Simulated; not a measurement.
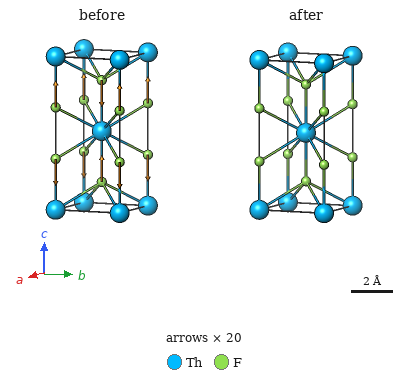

The structure of solid ThF2 (built on the MoSi2 type) (coarse preliminary run) before (left) and after (right) a relaxation, at one scale. The orange arrows give the displacements (the part carried along by the change of the cell is left out), magnified 20 times.

Style: ball-and-stick. Shown: the conventional cell (2 times the calculation's cell), slightly off an axis. Lengths and directions refer to the drawn axes.

Case: volume 15.000 Å^3/atom.

All numbers below come from DFT PBEsol, scalar-relativistic, plane waves, PAW.

Input
```yaml
crystal:
  lattice:
    - [-1.7212285204, 1.7212285204, 3.7972873616]
    - [1.7212285204, -1.7212285204, 3.7972873616]
    - [1.7212285204, 1.7212285204, -3.7972873616]
  atoms:
    - { symbol: Th, position: [0.0, 0.0, 0.0] }
    - { symbol: F, position: [0.331997362, 0.331997362, 0.0] }
    - { symbol: F, position: [0.668002638, 0.668002638, 0.0] }
basis:
  ecutwfc: 420
  ecutrho_ratio: 4
kpoints:
  mp_grid: { grid: [8, 8, 8] }
hamiltonian:
  xc: pbesol
scf:
  occupations: { method: gaussian, width: 0.05 }
output:
  forces: true
  stress: true
  eigenvalues: true
relax:
  f_tol: 0.04
  max_steps: 40
  cell: { stress_tol: 0.4, fix: [volume] }
```

Question: What changed between the two?

Answer: After 3 accepted moves (4 points after the start) the energy has fallen by 13.5 meV per atom. Largest force component: 0.35 eV/Å at the start, 0.0022 eV/Å at the end. Pressure: −0.67 GPa at the start and 1.72 GPa at the end. At 1 point the geometry stayed and the basis and grid were re-selected for the new cell (energy shift of 0.4 meV per atom at most each time). The largest moves relative to the cell, 0.067 Å, are those of F2 and F3. F3 goes along +c. Th stays in place. The drawn cell changes at constant volume: a = b 3.442 → 3.481 Å (+1.1 %), c 7.595 → 7.429 Å (−2.2 %). Near-neighbour distances that change, for instance: Th1–F2 2.521 → 2.399 Å, Th1–F2 (another image) 2.748 → 2.791 Å, Th1–Th1 3.442 → 3.481 Å. The space group stays I4/mmm (No. 139).

The PBEsol fixed-volume relaxation behind this (3 atoms in its input) needed 7.7 s of wall time on 4 threads (processor not recorded). The program was a development build.
